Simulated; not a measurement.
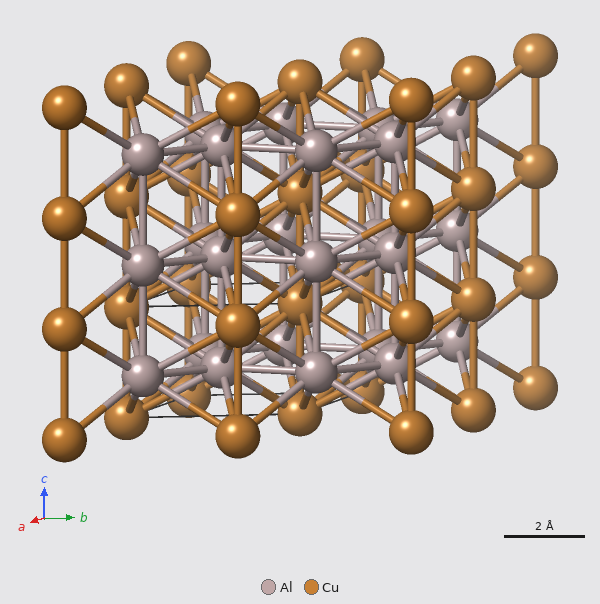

The structure (ball-and-stick view of the cell of the calculation, repeated 2 × 2 × 3, seen slightly off an axis). Near neighbours in the crystal (not all of them lie inside the picture): Al has 5 Al at 2.55 to 2.81 Å and 6 Cu at 2.91 Å; Cu has 12 Al at 2.91 Å and 2 Cu at 2.81 Å.

Al₂Cu: single-point calculation

The run: single-point calculation of Al₂Cu (P6/mmm, 3 atoms in the cell). Method and program: DFT PBE, scalar-relativistic, plane waves, PAW, no spin polarisation.

The structure was made by swapping elements on the sites of another compound; it need not be a known phase. It belongs to a series of runs on one base structure; here: Li2Pt type (P6/mmm, No. 191).

The program's output:
```
Engine: dft, aarch64-unknown-linux-gnu
Pseudopotentials: kind: paw
Pseudopotential: Al, paw, valence charge 3, recommended cutoff 420 eV (normal), Al.paw
Pseudopotential: Cu, paw, valence charge 19, recommended cutoff 420 eV (normal), Cu.paw
Functional definition: PBE
  parameter kappa = 0.804
  parameter beta = 0.06672455060314922
  exchange = pbe_x(kappa = kappa, mu = beta*pi^2/3)
  correlation = pbe_c(beta = beta)
Crystal: 3 atoms, lattice volume = 47.320 Å³
Basis set: ecut = 420 eV, 915 PW (Γ), exchange–correlation on 60×60×40 points (8 copies of the dense FFT grid, shifted against one another)
Bands: 17, of which v1, the nominal top of the filled ones, is band 13 counted from 1 (12 counted from 0)
Symmetry: 24 space group operations
Space group: P6/mmm (ITA 191), of the structure as read, at distance tolerance 3.6e-5 Å
k-points: 28 of 216
Non-local potential: Al, projectors of the file, l = 0: 2, l = 1: 2, l = 2: 1
Non-local potential: Cu, projectors of the file, l = 0: 3, l = 1: 2, l = 2: 3, l = 3: 1
PAW form: soft (Blöchl's): semilocal exchange-correlation on the pseudo side does not see the compensation charge
PAW one-centre angular grid: Al, 110 points (default); XC on 64 Gauss nodes
PAW one-centre angular grid: Cu, 590 points (default); XC on 64 Gauss nodes
Initial density: superposition of atomic densities (neutral atoms: chi_scale 0, normalization atom), corrected by the library's trained network
Initial wavefunctions: pseudopotential atomic-orbital guess
Functional: x = pbe(κ = 0.804, μ = 0.2195149727645171), c = pbe(β = 0.06672455060314922)
SCF iter   1: F=—  HF=-7699.548900 eV  |F-HF|=—  |Δ(HF+E_count)|=         —  Δρ=4.79e-3  dr2=8.94e-3  ethr=1.77e-3  ⟨swp⟩=5.2  Hψ=2370  notcnv=0
preconditioner: auto → none  [insulator: Δε(μ)=0.115 eV  Ē_g=7.281 eV  σ=0.100 eV  W_gap=0.57  n_scr=8 (ndim 8)  ℏωp=22.3 eV  f_vac=0.000  D(μ)=1.31/eV (n_scr^D=8)  ε∞_Penn≈10.3]
SCF iter   2: F=—  HF=-7699.548048 eV  |F-HF|=—  |Δ(HF+E_count)|=   8.52e-4  Δρ=7.15e-4  dr2=1.33e-4  ethr=3.58e-5  ⟨swp⟩=2.4  Hψ=908  notcnv=0
SCF iter   3: F=—  HF=-7699.547999 eV  |F-HF|=—  |Δ(HF+E_count)|=   4.97e-5  Δρ=4.40e-4  dr2=7.47e-5  ethr=5.30e-7  ⟨swp⟩=2.0  Hψ=818  notcnv=0
SCF iter   4: F=—  HF=-7699.547961 eV  |F-HF|=—  |Δ(HF+E_count)|=   3.79e-5  Δρ=7.58e-5  dr2=8.66e-7  ethr=2.99e-7  ⟨swp⟩=2.3  Hψ=670  notcnv=0
iter 5 did not close the SCF: its close was put off for the readings that it lacked (scf_convergence_deferred on its scf_iter line)
SCF iter   5: F=-7699.547963 eV  HF=-7699.547963 eV  |F-HF|=2.24e-8  |Δ(HF+E_count)|=   1.79e-6  Δρ=9.69e-6  dr2=1.59e-8  ethr=3.46e-9  ⟨swp⟩=2.1  Hψ=720  notcnv=0
SCF iter   6: F=-7699.547963 eV  HF=-7699.547963 eV  |F-HF|=1.71e-10  |Δ(HF+E_count)|=   2.54e-8  Δρ=8.31e-7  dr2=1.96e-10  ethr=6.38e-11  ⟨swp⟩=2.8  Hψ=1617  notcnv=0
SCF 1 converged in 6 iterations: F = -7699.547963 eV  dr2 = 1.96e-10
  greatest PAW one-centre occupation: 1.000 electrons in one spin orbital (limit 2), on the Cu atom at site 2 (counted from 0), in its partial waves of l = 0
SCF converged after 6 iterations
Free energy (F): -7699.547963 eV
Harris-Foulkes:  -7699.547963 eV  (|F-HF|=1.71e-10)
Internal energy: -7699.541461 eV  (E = F + TS)
E sigma→0 (E₀):  -7699.544712 eV
Entropy (-TS):   -0.006502 eV (-2.167 meV/atom)
Fermi energy:    9.789311 eV
--- Per-component energies (eV) ---
  E_band       = -467.491723
  E_kinetic    = 343.547163
  E_local      = -5966.580068  (includes V_loc(G=0)·N_el)
  E_nonlocal   = 414.677160
  E_hartree    = 2688.668781
  E_xc         = -167.504046
  E_vxc        = -171.370826  (∫ρ·V_xc dr)
  E_paw        = -2600.878588  (= ΣΔE_a)
  E_vpaw       = -465.102159  (= ΣTr[D̂ρ^β])
  E_aug_tail   = 0.000294  (compensation charges beyond the density's cutoff)
  E_ewald      = -2411.472156
  E_smearing   = -0.006502  (= −TS)
  E_closure    = -0.000000  (closes the sum)
  Σ components = -7699.547963   (vs F -7699.547963, Δ=0.00e0)
--- Forces (eV/Å), atoms counted from 1 ---
  atom   1  Al    -0.00000000     0.00000000     0.00000000
  atom   2  Al     0.00000000    -0.00000000     0.00000000
  atom   3  Cu     0.00000000     0.00000000     0.00000000
  max |Σ_I F_I| component: 2.31e-18 eV/Å
--- Stress (GPa, compression-positive) ---
        1.878481       0.000000       0.000000
        0.000000       1.878481       0.000000
        0.000000       0.000000      -3.415134
  P = ⅓ Tr σ = 0.1139 GPa (1.139 kbar)
--- Band table (eV; the first three rows and the last of 28) ---
  k-point 0: bands = ["-103.1991", "-60.5921", "-60.5921", "-60.5350", "-0.8488", "5.7631", "5.7631", "5.9891", "6.9822", "6.9822", "9.2468", "9.3953", "9.3953", "9.4824", "9.4824", "12.0094", "16.7524"]
  k-point 1: bands = ["-103.1988", "-60.5918", "-60.5918", "-60.5395", "-0.3253", "5.9505", "5.9505", "6.1990", "6.6650", "6.6650", "9.7116", "9.7116", "9.7313", "10.1888", "10.1888", "12.0689", "12.5216"]
  k-point 2: bands = ["-103.1982", "-60.5911", "-60.5911", "-60.5484", "1.2179", "6.1532", "6.2455", "6.2455", "6.3272", "6.3272", "8.4327", "10.4740", "10.4740", "11.0737", "12.0821", "12.0821", "13.6233"]
  k-point 27: bands = ["-103.1980", "-60.5907", "-60.5907", "-60.5529", "5.0113", "5.0113", "6.1766", "6.1766", "6.7426", "7.2166", "7.6291", "7.6291", "8.2842", "8.2842", "9.6374", "14.9685", "17.4451"]
```

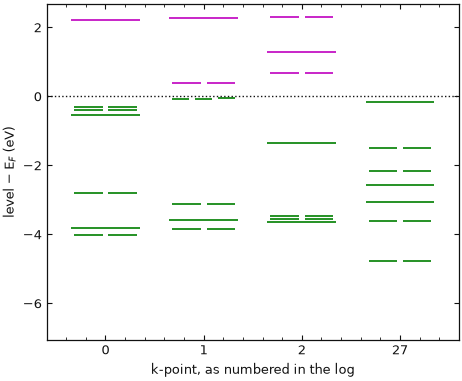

Kohn–Sham levels near the Fermi level (dotted) at the few k-points that the log prints; levels within 0.02 eV of each other stand side by side. The system is metallic on the full mesh.

This output came from the following input.

The input:
```yaml
crystal:
  lattice:
    - [4.4132358624, 0.0, 0.0]
    - [-2.2066179312, 3.8219743698, 0.0]
    - [0.0, 0.0, 2.8054523347]
  atoms:
    - { symbol: Al, position: [0.3333333333, 0.6666666667, 0.5] }
    - { symbol: Al, position: [0.6666666667, 0.3333333333, 0.5] }
    - { symbol: Cu, position: [0.0, 0.0, 0.0] }
basis:
  ecutwfc: 420
kpoints:
  mp_grid: { grid: [6, 6, 6] }
hamiltonian:
  xc: pbe
scf:
  occupations: { method: gaussian, width: 0.1 }
  lower_state_search: "off"
output:
  forces: true
  stress: true
  eigenvalues: true
```

Key numbers:

```json
{"quantity": "outcome", "value": "converged"}
{"quantity": "space group (tolerance 0.01 Å)", "value": "P6/mmm (191)"}
{"quantity": "electrons treated", "value": "25"}
{"quantity": "free energy", "value": "−7699.5480 eV"}
{"quantity": "Fermi energy", "value": "9.789 eV"}
{"quantity": "gap on the k-point mesh", "value": "none (metallic)"}
{"quantity": "pressure", "value": "0.11 GPa"}
{"quantity": "largest force (length of the vector)", "value": "under 0.001 eV/Å"}
{"quantity": "hardware", "value": "1 thread of an Arm (aarch64) CPU, shared host"}
{"quantity": "wall time", "value": "1.6 s"}
{"quantity": "peak memory", "value": "0.3 GiB"}
```
